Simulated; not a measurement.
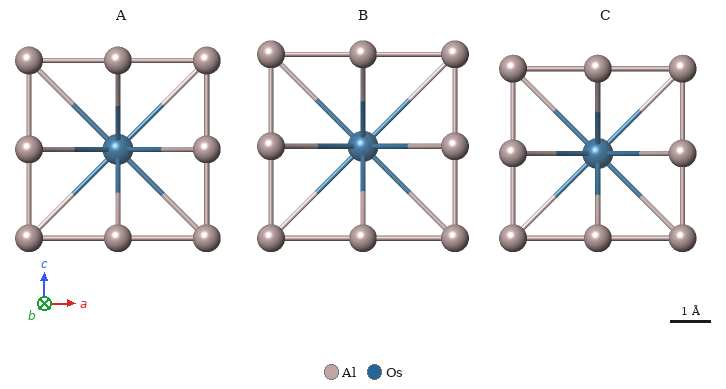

3 geometries from one relaxation of crystalline Al4Os (a generated structure, set up in Pm-3m) (coarse preliminary run), in shuffled order. The picture is a ball-and-stick view of the cell of the calculation, seen along the b axis.

Computed with DFT PBE, scalar-relativistic, plane waves, PAW. (plane-wave cutoff 420 eV; k-point mesh 4 × 4 × 4; occupations gaussian; smearing width 0.1 eV; no spin polarisation; cell and atoms relaxed; force threshold 0.04 eV/Å; at most 70 steps)

> Order the frames from highest to lowest energy.

C, A, B. They are steps 0, 1, 6, at +1.284 eV per cell of the calculation, +0.227 eV per cell of the calculation relative to the last. The energy falls by 1.284 eV per cell of the calculation in 4 accepted moves (6 points after the start). All forces vanish by symmetry, so only the cell relaxes. Pressure: 22.55 GPa at the start and 0.02 GPa at the end. The SCF was repeated twice at an unchanged geometry on a basis and grid sized afresh for the cell, which shifted the energy by 24.9 meV per cell of the calculation at most. The atoms keep their places relative to the cell (all moves are under 0.005 Å). The volume changes by +27.7 %, with a = b = c 4.291 → 4.655 Å (+8.5 %). Near-neighbour distances that change, for instance: Al–Os 3.034 → 3.291 Å, Al–Al 2.146 → 2.327 Å. The space group stays Pm-3m (No. 221).

The PBE cell relaxation behind this (5 atoms in its input) needed 13 s on one thread of Intel Xeon at 2.7 GHz, with a peak memory of 0.36 GiB. Launch command: `dft run input.yaml --threads 1 --pin off --max-ram 2560MiB --backend cpu --events-out ev --progress --plain --runs-dir out`. The host was shared, and the program was a development build.
